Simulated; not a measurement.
## Li on Cu(111): change of the work function

Wanted: Δφ(θ) for Li/Cu(111), starting from the fcc site.

Program: an electronic-structure code. Level of theory: plane-wave DFT, PBE, built-in PAW. Results are calculated unless marked as measured.

## 1. Set-up

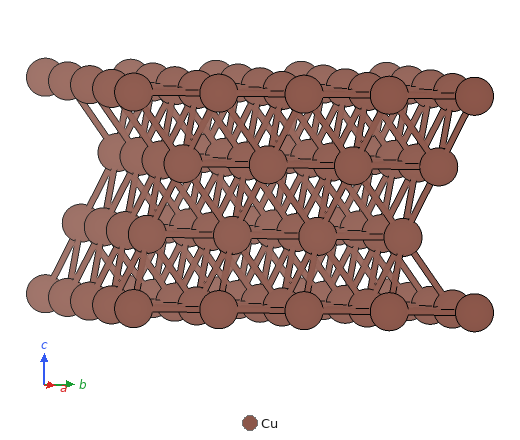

Start, viewed from the side, with the c axis up; copper brown. 4×4×1 cells are drawn. Some periodic images of atoms are drawn too.

The cell holds 4 atoms: 4 Cu. Its edges and angles: a = 2.553 Å, b = 2.553 Å, c = 24.253 Å, α = 90.0°, β = 90.0°, γ = 60.0°. Vacuum lies along c.

## 2. The clean slab

The bare slab comes first, as the zero from which every change is counted. The two lowest layers are held at bulk places and the upper ones relax. The dipole correction removes the false field that a one-sided slab makes across the periodic vacuum, so each face gets a flat vacuum level of its own.

input.yaml

```yaml
crystal:
  lattice:
    - [2.5526554801, 0.0, 0.0]
    - [1.27632774, 2.2106644929, 0.0]
    - [0.0, 0.0, 24.2527034153]
  atoms:
    - { symbol: Cu, position: [0.0, 0.0, 0.3710926508] }
    - { symbol: Cu, position: [0.3333333333, 0.3333333333, 0.4570308836] }
    - { symbol: Cu, position: [0.6666666667, 0.6666666667, 0.5429691164] }
    - { symbol: Cu, position: [0.0, 0.0, 0.6289073492] }
kpoints:
  mp_grid: { grid: [12, 12, 1] }
hamiltonian:
  xc: pbe
scf:
  occupations: { method: fermi_dirac, width: 0.1 }
  convergence: { dr2_threshold: 1.0e-08 }
efield:
  axis: 3
  dipole_correction: true
  ramp_position: 0.97
  ramp_width: 0.06
relax:
  f_tol: 0.02
  max_steps: 60
  constraints: [{ sites: [0, 1] }]
output:
  write_potential: true
  write_density: true
  volumetric_format: npy
```

Started as:

```sh
$ dft run input.yaml --threads 4 --pin off --max-ram 16384MiB --backend cpu --events-out ev --progress --plain --runs-dir out
```

Numbers of over 12 decimals in the logs are rounded to 6 here.

The log of the run:

```text
Engine: dft, aarch64-unknown-linux-gnu
Pseudopotentials: kind: paw
Pseudopotential: Cu, paw, valence charge 19, recommended cutoff 420 eV (normal), Cu.paw
Functional definition: PBE
  parameter kappa = 0.804
  parameter beta = 0.066725
  exchange = pbe_x(kappa = kappa, mu = beta*pi^2/3)
  correlation = pbe_c(beta = beta)
Crystal: 4 atoms, lattice volume = 136.860 Å³
Basis set: ecut = 420 eV, 2739 PW (Γ), exchange–correlation on 36×36×360 points (8 copies of the dense FFT grid, shifted against one another)
Bands: 46, of which v1, the nominal top of the filled ones, is band 38 counted from 1 (37 counted from 0)
Symmetry: 6 space group operations
k-points: 19 of 144 (time reversal used)
Non-local potential: Cu, projectors of the file, l = 0: 3, l = 1: 2, l = 2: 3, l = 3: 1
PAW form: soft (Blöchl's): semilocal exchange-correlation on the pseudo side does not see the compensation charge
PAW one-centre angular grid: Cu, 590 points (default); XC on 64 Gauss nodes
Initial density: superposition of atomic densities (neutral atoms: chi_scale 0, normalization atom), corrected by the library's trained network
Initial wavefunctions: pseudopotential atomic-orbital guess
Functional: x = pbe(κ = 0.804, μ = 0.219515), c = pbe(β = 0.066725)
SCF iter   1: F=—  HF=-26499.782585 eV  |F-HF|=—  |Δ(HF+E_count)|=         —  Δρ=1.47e-3  dr2=6.66e-3  ethr=1.77e-3  p=0.000 e·Å  D=5.28e-14 V/Å  ΔV_dip=-0.00 eV  dr2_dipole=2.84e-8  V_vac-E_F(+/−)=4.73/4.73 eV  ⟨swp⟩=8.5  Hψ=3842  notcnv=0  defer=14
efield: sawtooth ramp at fractional position 0.9700 (set: `efield.ramp_position`, or a place that a band, a saddle search or an elastic batch's reference lends), width 0.0600; the density the first Hamiltonian is built on has a dipole p = 0.000 e·Å; the dipole correction subtracts the counter field D = 5.28e-14 V/Å, which shifts the + side's vacuum level by -0.00 eV against the − side's; the planar-averaged density in the ramp window peaks in size at 4.1e-5 e/Å³
preconditioner: auto → LDOS  [insulator: Δε(μ)=0.354 eV  Ē_g=8.430 eV  σ=0.100 eV  W_gap=0.62  n_scr=18 (ndim 8)  ℏωp=21.1 eV  f_vac=0.614  D(μ)=1.13/eV (n_scr^D=8)  ε∞_Penn≈7.2  β→1.0]
SCF iter   2: F=—  HF=-26499.789734 eV  |F-HF|=—  |Δ(HF+E_count)|=   7.15e-3  Δρ=2.64e-3  dr2=1.12e-2  ethr=8.77e-6  p=0.000 e·Å  D=7.48e-6 V/Å  ΔV_dip=-0.00 eV  dr2_dipole=6.76e-8  V_vac-E_F(+/−)=4.82/4.82 eV  ⟨swp⟩=2.9  Hψ=2151  notcnv=0  defer=27
SCF iter   3: F=—  HF=-26499.788157 eV  |F-HF|=—  |Δ(HF+E_count)|=   1.58e-3  Δρ=2.15e-3  dr2=3.58e-3  ethr=8.77e-6  p=-0.000 e·Å  D=-6.61e-6 V/Å  ΔV_dip=0.00 eV  dr2_dipole=3.88e-9  V_vac-E_F(+/−)=4.78/4.78 eV  ⟨swp⟩=2.1  Hψ=1535  notcnv=0  defer=27
SCF iter   4: F=—  HF=-26499.787339 eV  |F-HF|=—  |Δ(HF+E_count)|=   8.18e-4  Δρ=2.43e-4  dr2=1.31e-4  ethr=4.72e-6  p=-0.000 e·Å  D=-1.37e-6 V/Å  ΔV_dip=0.00 eV  dr2_dipole=1.46e-9  V_vac-E_F(+/−)=4.77/4.77 eV  ⟨swp⟩=2.0  Hψ=1282  notcnv=0  defer=27
SCF iter   5: F=—  HF=-26499.787325 eV  |F-HF|=—  |Δ(HF+E_count)|=   1.44e-5  Δρ=1.75e-4  dr2=3.18e-5  ethr=1.73e-7  p=-0.000 e·Å  D=-7.33e-8 V/Å  ΔV_dip=0.00 eV  dr2_dipole=8.30e-13  V_vac-E_F(+/−)=4.78/4.78 eV  ⟨swp⟩=2.1  Hψ=1339  notcnv=0  defer=27
SCF iter   6: F=—  HF=-26499.787338 eV  |F-HF|=—  |Δ(HF+E_count)|=   1.32e-5  Δρ=1.60e-4  dr2=2.49e-5  ethr=4.18e-8  p=0.000 e·Å  D=1.04e-7 V/Å  ΔV_dip=-0.00 eV  dr2_dipole=1.87e-12  V_vac-E_F(+/−)=4.78/4.78 eV  ⟨swp⟩=2.3  Hψ=1426  notcnv=0  defer=27
SCF iter   7: F=—  HF=-26499.787336 eV  |F-HF|=—  |Δ(HF+E_count)|=   1.60e-6  Δρ=5.82e-5  dr2=3.29e-6  ethr=3.27e-8  p=0.000 e·Å  D=4.69e-8 V/Å  ΔV_dip=-0.00 eV  dr2_dipole=3.96e-12  V_vac-E_F(+/−)=4.78/4.78 eV  ⟨swp⟩=2.3  Hψ=1131  notcnv=0  defer=27
SCF iter   8: F=—  HF=-26499.787328 eV  |F-HF|=—  |Δ(HF+E_count)|=   7.87e-6  Δρ=1.25e-5  dr2=1.97e-7  ethr=4.33e-9  p=-0.000 e·Å  D=-1.05e-8 V/Å  ΔV_dip=0.00 eV  dr2_dipole=2.53e-13  V_vac-E_F(+/−)=4.78/4.78 eV  ⟨swp⟩=2.1  Hψ=1227  notcnv=0  defer=27
SCF iter   9: F=-26499.787329 eV  HF=-26499.787329 eV  |F-HF|=4.33e-9  |Δ(HF+E_count)|=   1.91e-7  Δρ=2.15e-6  dr2=4.92e-9  ethr=1.32e-11  p=0.000 e·Å  D=1.18e-7 V/Å  ΔV_dip=-0.00 eV  dr2_dipole=2.32e-12  V_vac-E_F(+/−)=4.79/4.79 eV  ⟨swp⟩=8.4  Hψ=6816  notcnv=0
SCF 1 converged in 9 iterations: F = -26499.787329 eV  dr2 = 4.92e-9
  greatest PAW one-centre occupation: 1.000 electrons in one spin orbital (limit 2), on the Cu atom at site 3 (counted from 0), in its partial waves of l = 0
relax step   1: F+E_penalty+E_count = -26499.78732861 eV  Δ(F+E_penalty+E_count) = +0.000e0 eV  max|allowed force component| = 1.263e-2 eV/Å  Δτ_max = 0.0000 Å  (9 SCF iters, accepted)
NSCF: frozen V_eff on 19 k-points
the band table was solved once a step of the walk had ended and its energy, with any forces and stress, was formed, with the checks that follow a solve (4565 applications of the Hamiltonian). They found nothing against the state; the energy, forces and stress were not computed again (output.eigenvalues in the input reference)
WARN: The input density's exchange-correlation potential varies sharply where the density is thin. Do not read a vacuum level from v_tot or v_xc, or from such a field of the output density. On a cell that repeats whose density bears no net charge and no dipole along the vacuum's axis use v_es (v_loc + v_h of the components); under efield.dipole_correction with no amplitude use v_es + v_field, which holds any external [...]
SCF converged after 9 iterations
Free energy (F): -26499.787329 eV
Harris-Foulkes:  -26499.787329 eV  (|F-HF|=4.33e-9)
Internal energy: -26499.748950 eV  (E = F + TS)
E sigma→0 (E₀):  -26499.768139 eV
Entropy (-TS):   -0.038378 eV (-9.595 meV/atom)
Fermi energy:    2.702448 eV
Dipole field:    D = -0.000002 V/Å  (p = -0.000002 e·Å, saw-weighted, corrected)
Work function:   Φ+ = 4.7859 eV   Φ− = 4.7858 eV
Levels:          The Fermi level and band energies are counted from a zero that moves with the ramp; work functions are not
--- Per-component energies (eV) ---
  E_band       = -2495.104486
  E_kinetic    = 1198.592196
  E_local      = -181627.940614  (includes V_loc(G=0)·N_el)
  E_nonlocal   = 1563.718189
  E_hartree    = 89322.477505
  E_xc         = -355.976173
  E_vxc        = -459.154347  (∫ρ·V_xc dr)
  E_paw        = -6655.772123  (= ΣΔE_a)
  E_vpaw       = -1815.295434  (= ΣTr[D̂ρ^β])
  E_aug_tail   = 0.001085  (compensation charges beyond the density's cutoff)
  E_efield     = 0.000000  (sawtooth field / dipole correction)
  E_vefield    = 0.000000  (∫n·V_field dr)
  E_ewald      = 70055.150985
  E_smearing   = -0.038378  (= −TS)
  E_closure    = -0.000000  (closes the sum)
  Σ components = -26499.787329   (vs F -26499.787329, Δ=0.00e0)
--- Forces (eV/Å), atoms counted from 1 ---
  atom   1  Cu     0.00000000     0.00000000     0.01262881
  atom   2  Cu     0.00000000     0.00000000     0.00864269
  atom   3  Cu    -0.00000000     0.00000000    -0.00864295
  atom   4  Cu     0.00000000    -0.00000000    -0.01263010
  max |Σ_I F_I| component: 1.56e-6 eV/Å
--- Band table (eV; the first three rows and the last of 19) ---
  k-point 0: bands = [... 34 lower, 0.7015, 0.9883, 0.9883, 1.1278, 1.1278, 1.4792, 2.4508, 6.9317, ... 4 higher]
  k-point 1: bands = [... 34 lower, 0.7069, 0.7722, 0.9591, 0.9858, 1.1309, 1.9111, 3.0010, 7.1104, ... 4 higher]
  k-point 2: bands = [... 34 lower, 0.6428, 0.7099, 0.9780, 1.1384, 1.2113, 2.6414, 4.1277, 7.6456, ... 4 higher]
  k-point 18: bands = [... 34 lower, 1.0442, 1.0505, 6.1270, 6.3749, 6.3749, 7.1516, 7.1516, 7.9011, ... 4 higher]
--- Relaxed structure (1 steps of the walk, 1 accepted, 0 SCFs on fresh bases) ---
  F+E_penalty+E_count = -26499.78732861 eV   max|allowed force component| = 1.263e-2 eV/Å
  atoms:
    - { symbol: Cu, position: [0.0, 0.0, 0.3710926508] }
    - { symbol: Cu, position: [0.333333, 0.333333, 0.4570308836] }
    - { symbol: Cu, position: [0.666667, 0.666667, 0.5429691164] }
    - { symbol: Cu, position: [0.0, 0.0, 0.6289073492] }
```

Wall time 5.4 s (4 threads of Arm Neoverse V2, shared host); peak memory 0.46 GiB.

Hardly anything moved in the relaxation; the energy changed by under 0.2 meV an atom.

Numbers from this step:

- energy at zero smearing: -26499.7681 eV
- work function, upper face: 4.786 eV
- dipole along the normal: -1.78e-6 e·Å

Running mean over 2.084 Å of the planar mean; the ramp of the sawtooth is left out. Electron's electrostatic potential energy less the Fermi level against z:

```csv
z (Å),electron's electrostatic potential energy less the Fermi level (eV)
3,4.79
4,4.79
5,4.78
6,4.73
7,4.11
8,-2.75
9,-8.54
10,-8.78
11,-8.83
12,-8.81
13,-8.82
14,-8.79
15,-8.69
16,-5.25
17,3.41
18,4.68
19,4.78
20,4.79
21,4.79
```

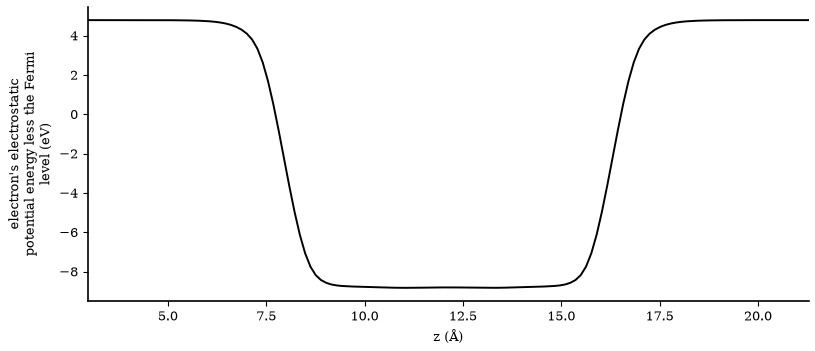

Electron's electrostatic potential energy less the Fermi level against z.

The work function of the upper face is 4.79 eV.

[end of part 1 of 4]

[Logs are printed without paths, hosts, clocks, repeated set-up lines and the standing remarks that a program may print on its own settings, such as how far it seeks lower states.]

[Hosts, paths, dates, database ids (printed as entryN), source tags and the programs' standing remarks are cut or masked in the printed files.]

[Maps of the electrostatic potential energy from the program leave out the sawtooth potential of an applied field or a dipole correction, so their vacuum need not be flat; planar profiles and work functions include it.]
